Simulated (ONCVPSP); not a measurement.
Run report: Ho, pseudopotential generation

Holmium (Ho, Z = 67), core [Kr] 4d10, reference valence 4f10.5 5s2 5p6 5d0.5 6s2, valence charge 21. Level asked for: ONCV potential, PBE, scalar-relativistic, made with ONCVPSP 4.0.1.

## Input
```
# ATOM AND REFERENCE CONFIGURATION
# atsym  z   nc   nv     iexc    psfile
  Ho 67.00    9    5        4      upf
#
#   n    l    f
    1    0    2.00
    2    0    2.00
    2    1    6.00
    3    0    2.00
    3    1    6.00
    3    2   10.00
    4    0    2.00
    4    1    6.00
    4    2   10.00
    4    3   10.50
    5    0    2.00
    5    1    6.00
    5    2    0.50
    6    0    2.00
#
# PSEUDOPOTENTIAL AND OPTIMIZATION
# lmax
    3
#
#   l,   rc,      ep,       ncon, nbas, qcut
    0    1.95    0.00    5    8    7.80
    1    1.80    0.00    4    9    7.20
    2    3.30    0.00    4    8    5.80
    3    0.75    0.00    3    8   19.60
#
# LOCAL POTENTIAL
# lloc, lpopt,  rc(5),   dvloc0
    4    5    0.70    0.00
#
# VANDERBILT-KLEINMAN-BYLANDER PROJECTORs
# l, nproj, debl
    0    2    0.70
    1    2    2.80
    2    2    2.60
    3    2    0.70
#
# MODEL CORE CHARGE
# icmod, fcfact, rcfact
    3    5.25    1.15
#
# LOG DERIVATIVE ANALYSIS
# epsh1, epsh2, depsh
   -3.00    5.00    0.02
#
# OUTPUT GRID
# rlmax, drl
    6.00    0.01
#
# TEST CONFIGURATIONS
# ncnf
    4
# nvcnf
#   n    l    f
    5
    4    3   11.00
    5    0    2.00
    5    1    6.00
    5    2    0.00
    6    0    2.00
#
    5
    4    3   11.00
    5    0    2.00
    5    1    6.00
    5    2    0.00
    6    0    1.00
#
    5
    4    3   11.00
    5    0    2.00
    5    1    6.00
    5    2    0.00
    6    0    0.00
#
    6
    4    3   11.00
    5    0    2.00
    5    1    6.00
    5    2    0.00
    6    0    0.00
    6    1    1.00
#
```

Hardware: 1 CPU thread, shared host.

Run as:
```bash
oncvpsp.x < Ho.dat > Ho.out
```

## The program's output (extracts)
```
ONCVPSP  (Optimized Norm-Conservinng Vanderbilt PSeudopotential)
scalar-relativistic version 4.0.1

#   n    l    f        energy (Ha)
    1    0    2.00    -2.0397406E+03
    2    0    2.00    -3.4128196E+02
    2    1    6.00    -3.0233144E+02
    3    0    2.00    -7.6333968E+01
    3    1    6.00    -6.4433683E+01
    3    2   10.00    -4.9344814E+01
    4    0    2.00    -1.5184326E+01
    4    1    6.00    -1.1266859E+01
    4    2   10.00    -5.9771891E+00
    4    3   10.50    -2.2698541E-01
    5    0    2.00    -1.9271190E+00
    5    1    6.00    -1.0128203E+00
    5    2    0.50    -6.0424934E-02
    6    0    2.00    -1.5106521E-01

Reference configufation results
  iterations    41
  all-electron total energy (Ha)   -1.26162865D+04

Begin loop to  construct optimized pseudo wave functions
and semi-local pseudopoentials for all angular momenta

Calculating optimized projector #   1

 for l=   0

    Fraction of norm inside rc  0.933447
    Optimizing pswf for qcut=   7.80 a_B^-1,  ecut=  30.42 Ha
    Residual kinetic energy error=  5.29D-07 Ha
 ERROR pspot:  first pseudo wave function has node,          program will stop
 ERROR pspot: try changing psp parameters for this l
```

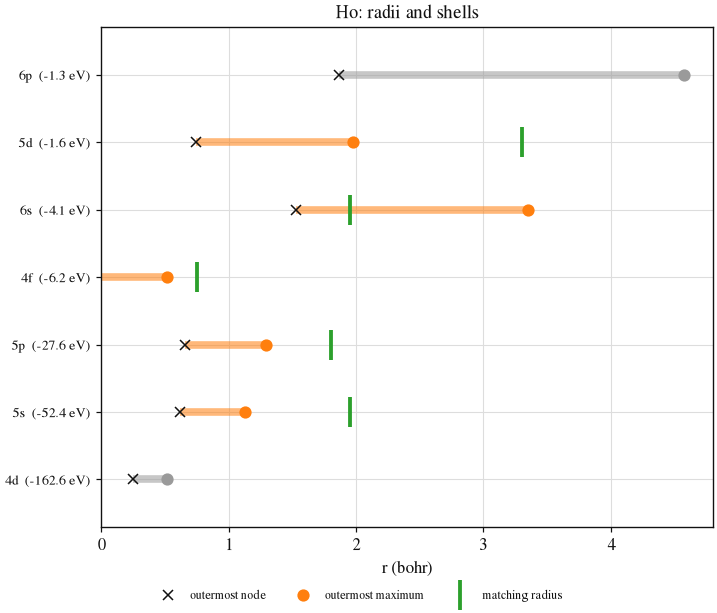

Figure 1. Outer shells of the all-electron reference atom: each bar runs from the outermost node (or the nucleus) to the outermost maximum of u(r); the tick is the radius chosen for the pseudo-wave. Shells without a tick have no pseudo-wave of their own. Levels, nodes and maxima are from ld1.x, scalar-relativistic.

- Radii against the shells: 5s: 1.95 bohr, outside the maximum; 5p: 1.80 bohr, outside the maximum; 4f: 0.75 bohr, outside the maximum; 6s: 1.95 bohr, between node and maximum; 5d: 3.30 bohr, outside the maximum.

## Outcome

- outcome: ended with an error

## What went wrong

The generator stopped with the message “ERROR pspot: first pseudo wave function has node, program will stop”. In words: the optimised pseudo-wave of the first projector has a node, so the radial equation cannot be inverted for a potential. It was at work on the s channel when it stopped.

Run time: the ONCVPSP run behind this lasted 0.22 s of wall time on one thread (processor not recorded).
